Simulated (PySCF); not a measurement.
# BeI (doublet): what the fields show

```xyz
2

Be    0.0000    0.0000   -2.0644
I     0.0000    0.0000    0.1466
```

These are results of PBE0/x2c-SVPall, spin-free X2C-1e, Gaussian nucleus, at a bond length of 2.211 Å in PySCF, not measurements.

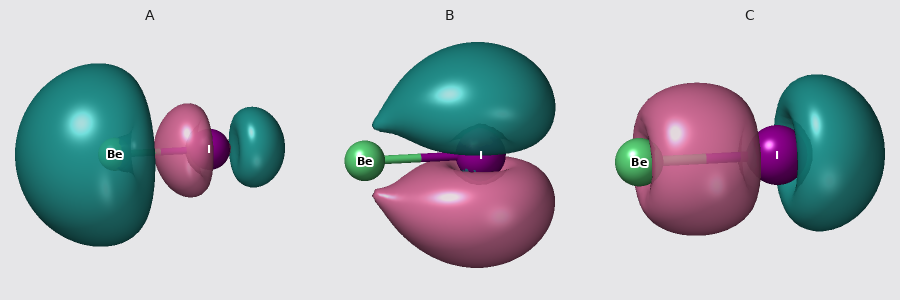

Figure 1. Three frontier β-spin orbitals, each drawn at the value that holds 80 % of its norm (teal and pink are the two phases), in no order; of a degenerate pair one member is drawn.

Q: Label each orbital by symmetry, say whether it is occupied, and order them by energy.

A: Orbital C: σ, occupied in this spin, −9.86 eV; mainly on I (75 %).
Orbital B: π, occupied in this spin, −7.97 eV; mainly on I (95 %).
Orbital A: σ, empty in this spin, −2.27 eV; mainly on Be (95 %).

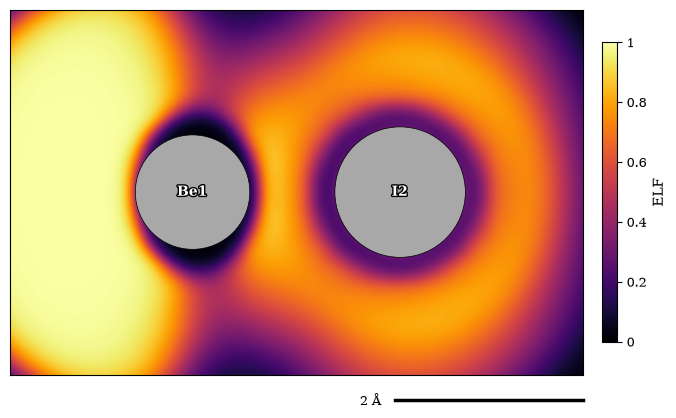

Figure 2. ELF on a plane that holds the molecular axis. Grey discs cover the atomic cores.

Q: What do the fields say about this system?

A: Atoms in the plane: Be and I. Be–I (2.21 Å): the ELF peaks at about 0.85 in the valence shell of I, 1.3 Å from its nucleus, and is about 0.70 at the midpoint. The ELF also peaks beside I2, away from the bonds: non-bonding electrons, paired or unpaired.

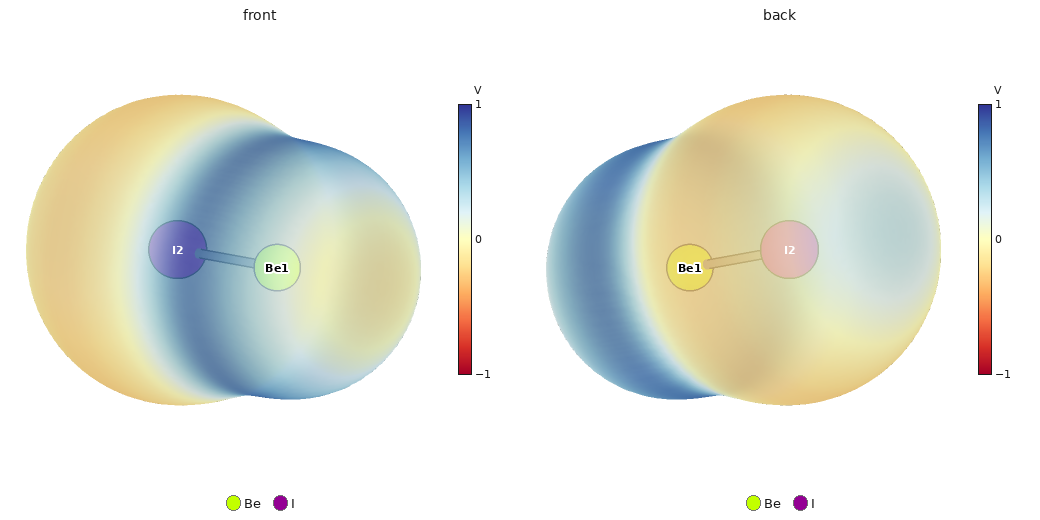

Figure 3. The molecular electrostatic potential painted on the density surface at 0.001 e/bohr³, seen from the front and from behind; the colour scale runs from red (negative) to blue (positive).

Q: Which sites attract a positive test charge, and which a negative one?

A: A positive charge is drawn to the negative regions and a negative charge to the positive ones. The most negative region (about −0.2 V) lies over I2, the most positive (about +0.8 V, or +18 kcal/mol for a unit charge) over Be1. I2 shows a σ-hole: about +0.3 V, or +7 kcal/mol for a unit charge at the tip opposite its bond, against about −0.2 V on its flanks.
